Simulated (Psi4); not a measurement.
# SiHCl2 (SMILES Cl[SiH]Cl), step by step, part 2 of 2

Psi4 1.11. The steps go on from the part before.

## Step 3: Vibrational wavenumbers at UB97-3c/def2-mTZVP (density fitting) (run 2)

job.in

```
memory 1.6 GB

molecule {
  0 2
  Cl    -1.660275     0.184132     0.908275
  Si     0.188186    -0.421898     0.201680
  Cl     0.264293    -0.281524    -1.861781
  H      1.201727     0.519465     0.747616
  symmetry c1
}

set {
  reference uks
  t 600.0
  rotational_symmetry_number 1
}

result = freq("b97-3c")
```

The run is started by

```console
$ psi4 -n 1 job.in job.out
```

job.out, cut to the lines that bear on the results:

```text
[...]
  Running in c1 symmetry.
[...]
  Nuclear repulsion =  177.837018830012482
[...]
  Multiplicity = 2
[...]
  Nalpha       = 25
  Nbeta        = 24
[...]
    Number of basis functions: 69
[...]
   @DF-UKS iter   1: -1210.29794821355063   -6.88622e-02   6.04294e-03 DIIS/ADIIS
[...]
   @DF-UKS iter  13: -1210.36878185177034   -9.09495e-13   6.10282e-09 DIIS
[...]
   @S^2 Observed:                7.527903298E-01
[...]
  @DF-UKS Final Energy: -1210.36878185177034
   => Energetics <=
    Nuclear Repulsion Energy =            177.8456639715526251
    One-Electron Energy =               -2027.2583523813034390
    Two-Electron Energy =                 716.7003353100553795
    DFT Exchange-Correlation Energy =     -77.6396244165360940
    Empirical Dispersion Energy =          -0.0168043355387224
    VV10 Nonlocal Energy =                  0.0000000000000000
    Total Energy =                      -1210.3687818517703363
[...]
  -Total Gradient:
     Atom            X                  Y                   Z
    ------   -----------------  -----------------  -----------------
       1        0.000067873180     0.000096997955     0.000040895030
       2        0.000161562024     0.000285843048     0.000129592435
       3        0.000123979281     0.000137505401     0.000086867042
       4       -0.000084385043    -0.000197005743    -0.000124903472
[...]
  ==> Harmonic Vibrational Analysis <==
[...]
  Freq [cm^-1]                 175.6465            485.8723            543.1168
[...]
  IR activ [km/mol]             2.6854             44.4071             143.7943
[...]
  Freq [cm^-1]                 646.2934            744.7198           2126.8160
[...]
  IR activ [km/mol]            32.9236             91.2908             87.9537
[...]
  Total E_0, Enthalpy at 0 [K]                                                        -1210.35802343 [Eh]
[...]
  Total H, Enthalpy at  600.00 [K]                                                    -1210.34543110 [Eh]
[...]
  Total G, Gibbs energy at  600.00 [K]                                                -1210.42376775 [Eh]
[...]
```

On the terminal:

```text
Warning: used thermodynamics relations inappropriate for low-frequency modes: ['175.6465' '485.8723' '543.1168']
```

Wall time 3.5 min (1 thread of Intel Xeon Platinum 8488C (Sapphire Rapids), shared host); peak memory 0.39 GiB.

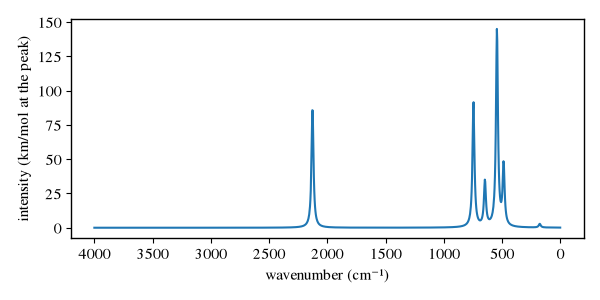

Harmonic infrared spectrum, unscaled, lines broadened by 10 cm⁻¹.

## Step 4: The energy at UMP2/cc-pVTZ (density fitting, density fitting for correlation) (run 3)

input.dat

```
memory 1600 mb

molecule {
  0 2
  Cl
  Si 1 R2
  Cl 2 R3 1 A3
  H 2 R4 1 A4 3 D4

  R2 = 2.069627
  R3 = 2.06963
  A3 = 110.694
  R4 = 1.487103
  A4 = 107.33892
  D4 = 116.85144
}

set globals {
  basis       cc-pVTZ
  reference   uhf
  freeze_core true
}

energy_value, wavefunction = energy('mp2', return_wfn=True)
```

The run is started by

```console
$ psi4 -n 1 input.dat output.dat
```

output.dat, cut to the lines that bear on the results:

```text
[...]
  Running in c1 symmetry.
[...]
  Nuclear repulsion =  177.837029943990046
[...]
  Multiplicity = 2
[...]
  Nalpha       = 25
  Nbeta        = 24
[...]
    Number of basis functions: 116
[...]
   @DF-UHF iter   1: -1208.59812406490664   -3.53770e-01   1.91730e-03 ADIIS/DIIS
[...]
   @DF-UHF iter  13: -1208.63367363874227   -1.20508e-11   5.61442e-09 DIIS
[...]
   @S^2 Observed:                7.552800124E-01
[...]
    Orbital Energies [Eh]
    ---------------------
    Alpha Occupied:
       1A   -104.845550     2A   -104.845550     3A    -68.880967
       4A    -10.571808     5A    -10.571804     6A     -8.039529
       7A     -8.039529     8A     -8.037055     9A     -8.037055
      10A     -8.036702    11A     -8.036701    12A     -6.221832
      13A     -4.332397    14A     -4.324452    15A     -4.323451
      16A     -1.126532    17A     -1.101031    18A     -0.724861
      19A     -0.563990    20A     -0.559556    21A     -0.524117
      22A     -0.487069    23A     -0.477884    24A     -0.469175
      25A     -0.365823
    Alpha Virtual:
[...]
  @DF-UHF Final Energy: -1208.63367363874227
   => Energetics <=
    Nuclear Repulsion Energy =            177.8370299439900464
    One-Electron Energy =               -2026.4109333759420224
    Two-Electron Energy =                 639.9402297932097099
    Total Energy =                      -1208.6336736387422661
  UHF NO Occupations:
  HONO-2 :   23  A 1.9996138
  HONO-1 :   24  A 1.9982454
[...]
 Multipole Moments:
 ------------------------------------------------------------------------------------
     Multipole            Electronic (a.u.)      Nuclear  (a.u.)        Total (a.u.)
 ------------------------------------------------------------------------------------
 L = 1.  Multiply by 2.5417464519 to convert [e a0] to [Debye]
 Dipole X            :         -1.1861012            1.1985273            0.0124261
 Dipole Y            :         -1.3161992            1.7826149            0.4664157
 Dipole Z            :         -0.9097913            1.2321789            0.3223875
 Magnitude           :                                                    0.5671258
[...]
```

It took 18 s on 1 thread of Intel Xeon Platinum 8488C (Sapphire Rapids), shared host; peak memory 0.32 GiB.

## Step 5: Results

What follows sums up all 2 parts.

```
                                                                         quantity             value
                               run 1, UB97-3c/def2-mTZVP: total energy at the end    -1210.36878 Eh
                                         run 1, UB97-3c/def2-mTZVP: dipole moment            1.37 D
                    run 1, UB97-3c/def2-mTZVP: HOMO energy (highest over α and β)          -5.78 eV
                     run 1, UB97-3c/def2-mTZVP: LUMO energy (lowest over α and β)          -4.38 eV
                                                  run 1, UB97-3c/def2-mTZVP: ⟨S²⟩             0.753
                            run 2, UB97-3c/def2-mTZVP: lowest harmonic wavenumber          176 cm⁻¹
                           run 2, UB97-3c/def2-mTZVP: highest harmonic wavenumber         2127 cm⁻¹
                                     run 2, UB97-3c/def2-mTZVP: zero-point energy       28.2 kJ/mol
run 2, UB97-3c/def2-mTZVP: ideal-gas entropy at 600 K (symmetry number 1 as used)  81.9 cal/(mol K)
                                                run 3, UMP2/cc-pVTZ: total energy    -1209.10470 Eh
  run 3, UMP2/cc-pVTZ: HOMO energy (Hartree–Fock orbitals) (highest over α and β)          -9.95 eV
   run 3, UMP2/cc-pVTZ: LUMO energy (Hartree–Fock orbitals) (lowest over α and β)           0.61 eV
                run 3, UMP2/cc-pVTZ: correlation energy (15 core orbitals frozen)        -471.0 mEh
                           run 3, UMP2/cc-pVTZ: ⟨S²⟩ of the reference determinant             0.755
```

What this shows: The optimisation (run 1, UB97-3c/def2-mTZVP) took 4 steps and changed the energy by -0.009 eV. All 6 modes (run 2, UB97-3c/def2-mTZVP) are real, so the shape is a minimum at this level.
